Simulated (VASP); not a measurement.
# Pt(110), layer by layer

A slab of 7 layers with Pt(110) faces, not relaxed. Calculated in VASP with the LDA functional (a plane-wave cutoff of 300 eV and 11 × 15 × 1 k-points). The map gives each layer's density of states an atom. Energies come in steps of 0.2 eV.

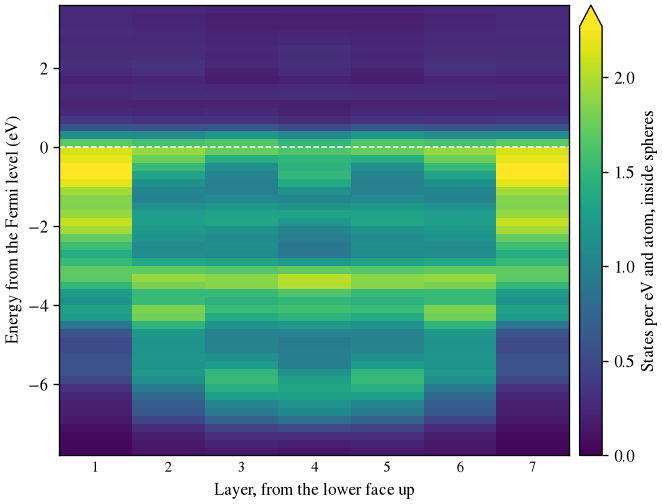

The filled d states are spread less widely at the surface: their standard deviation is 1.6 eV there and 2.0 eV in the middle. That is what one expects of atoms with fewer neighbours to share electrons with. The centre of the filled d band lies 1.1 eV higher in the outermost layers. Real Pt(110) surfaces reconstruct, so theirs may differ. Spin–orbit coupling is left out.

Cost of the run (VASP, SCF, bands and DOS, LDA, Pt, 7 atoms, k-mesh 11×15×1, cutoff 300 eV): 4.1 min of wall time on 2 MPI ranks of AMD EPYC 7R43 (Zen 3), shared host.
